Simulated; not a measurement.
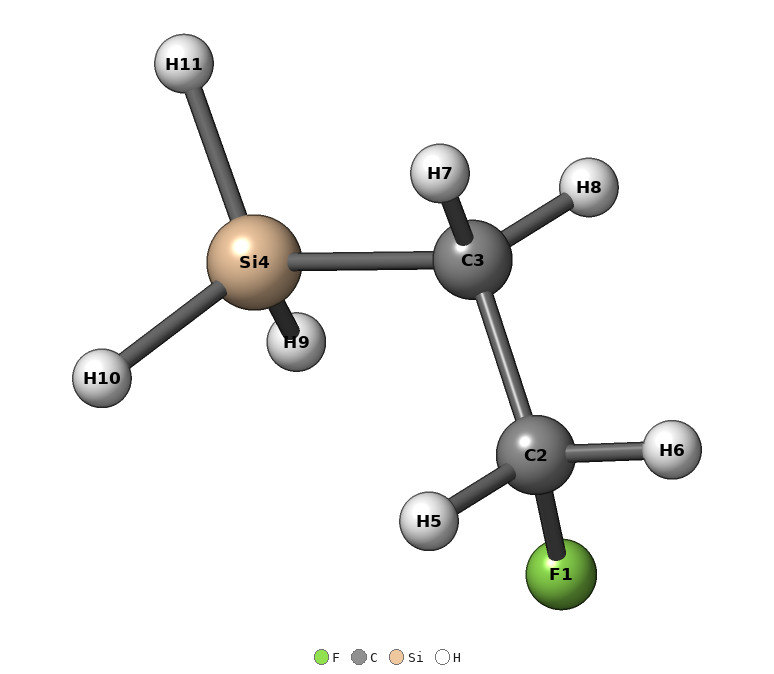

Harmonic vibrations computed with RKS PBE0-D4/def2-TZVP at a stationary point of the same level.

How many imaginary frequencies does it have?

A minimum: no imaginary frequency, and the lowest mode lies at 84 cm⁻¹.

List the wavenumbers.

27 modes: 84, 146, 210, 423, 521, 610, 699, 820, 925, 943, 953, 963, 1000, 1098, 1207, 1225, 1313, 1413, 1431, 1512, 2217, 2222, 2245, 3045, 3053, 3090, 3107 cm⁻¹.

Timing: the PBE0-D4/def2-TZVP vibrational analysis behind this (11 atoms in its input) took 3.3 min of wall time on 2 threads of Arm Neoverse V1. The host was shared, so the time is rough. The program was a development build.
